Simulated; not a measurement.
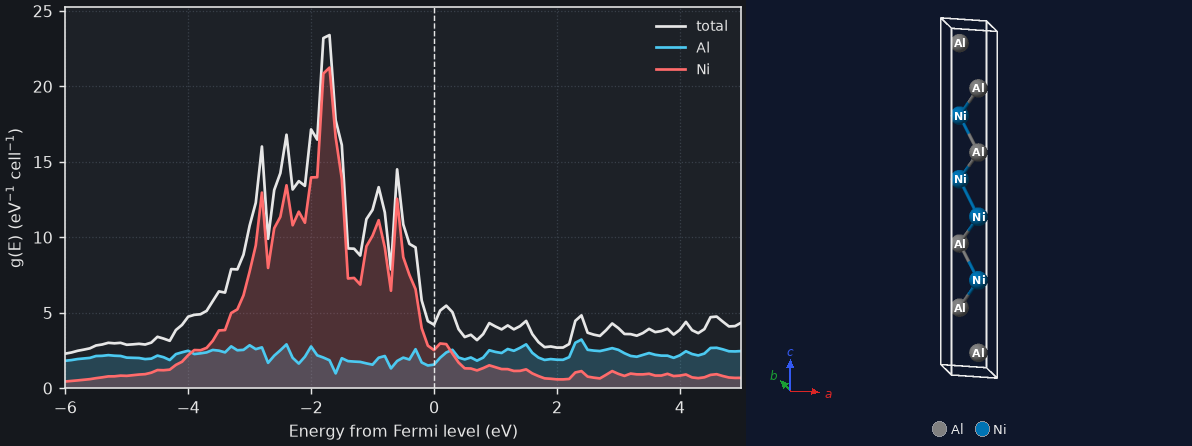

Density of states, beside the structure. Energies are counted from the Fermi level. The partial curves are projected on Löwdin-orthogonalised atomic shells.

The material is Al$_{3}$Ni$_{2}$, space group P-3m1, 10 atoms in the cell; a = 2.76 Å, b = 2.76 Å, c = 20.57 Å, α = 90.00°, β = 90.00°, γ = 120.00°.

Level of theory: DFT PBE, scalar-relativistic, plane waves, PAW, no spin polarisation, 18×18×2 k mesh.

### What is the density of states at the Fermi level?

It is a metal. The density of states at the Fermi level isn't well fixed here: it changes fast, and within 0.3 eV it runs from 4.2 to 9.3 per eV and cell.

### Which states dominate at the Fermi level?

By projected weight, the states within 0.3 eV of the Fermi level are Ni (65 %) and Al (35 %).

### Where is the tallest peak in the window, and which states make it?

The tallest peak in the window is at −1.7 eV; by projected weight it is Ni almost alone.

The run has no spin polarisation, so a magnetic state may lie lower. The structure is an invented one, so it need not be a known or stable phase.

Time and hardware: the PBE single point behind this (10 atoms in its input) took 93 s (wall time) on 4 threads of Arm Neoverse N1, with a peak memory of 1.1 GiB. The command was `dft run input.yaml --threads 4 --pin off --max-ram 8192MiB --backend cpu --events-out ev --progress --plain --runs-dir out`. The host was shared with other jobs. The program was a development build.
